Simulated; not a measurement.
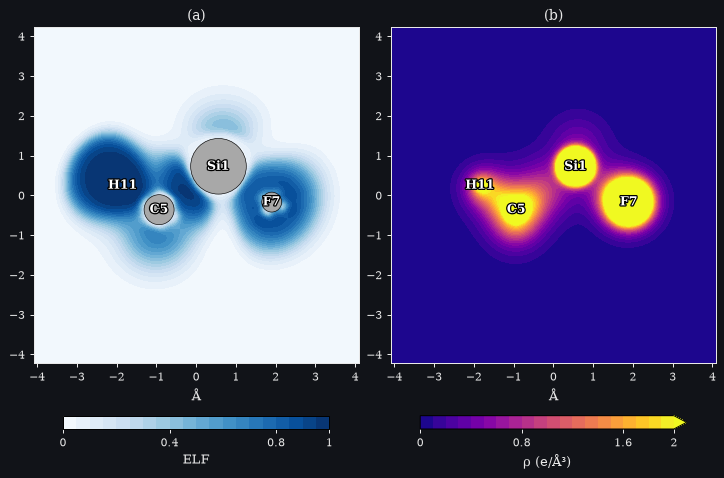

Figure. CH5FSi···H2···NH3. (a) electron localisation function; (b) total electron density on the plane of atoms C5, Si1 and F7. Grey discs cover the atomic cores in the ELF map.

The product side of a reaction path; geometry: PBE0-D4/def2-TZVP.

Computed with RKS PBE0-D4/def2-TZVPP.

Input

```
crystal:
  periodic: [false, false, false]
  atoms:
    - {symbol: Si, position_ang: [-1.314534, 0.929725, -0.373792]}
    - {symbol: H, position_ang: [0.746064, -2.606017, -1.210108]}
    - {symbol: H, position_ang: [-1.775420, -0.476685, -0.284519]}
    - {symbol: H, position_ang: [-2.371989, 1.751506, -1.020437]}
    - {symbol: C, position_ang: [0.304100, 1.097057, -1.253052]}
    - {symbol: H, position_ang: [0.296428, -0.030321, 2.123644]}
    - {symbol: F, position_ang: [-1.181351, 1.490742, 1.132525]}
    - {symbol: H, position_ang: [0.729544, -2.141115, -0.623041]}
    - {symbol: N, position_ang: [0.733353, -0.843971, 1.706037]}
    - {symbol: H, position_ang: [1.060511, 0.494858, -0.746731]}
    - {symbol: H, position_ang: [0.208117, 0.741098, -2.282777]}
    - {symbol: H, position_ang: [0.631106, 2.138942, -1.282818]}
    - {symbol: H, position_ang: [1.684646, -0.887808, 2.050487]}
    - {symbol: H, position_ang: [0.249625, -1.658310, 2.064582]}
basis:
  gaussian: {orbitals: def2-TZVPP}
hamiltonian: {xc: pbe0, dispersion: d4}
output: {orbitals: {seedname: orbitals}}
```

Run with:

```sh
dft run in.yaml --threads 8 --pin off --events-out ev --progress --plain --max-ram 19148MiB
```

What does the map show?

Atoms in the plane: Si, C, F and H. Si–F (1.61 Å): ρ at the midpoint is about 1.1 e/Å³; the ELF peaks at about 0.85 in the valence shell of F, 0.6 Å from its nucleus, and is about 0.55 at the midpoint. C–Si (1.85 Å): ρ at the midpoint is about 1 e/Å³; the ELF peaks at about 0.95 between the atoms: a shared electron pair. C–H (1.09 Å): ρ is about 1.9 e/Å³ halfway; the ELF climbs to about 1 towards the hydrogen, as it does in any bond to H; a covalent bond by its length. The ELF also peaks beside F7, away from the bonds: lone-pair regions.

The PBE0-D4/def2-TZVPP run behind this (14 atoms in its input) needed 1.6 s of wall time on 8 threads of Arm Neoverse V2. The host was shared with other jobs. The program was a development build.
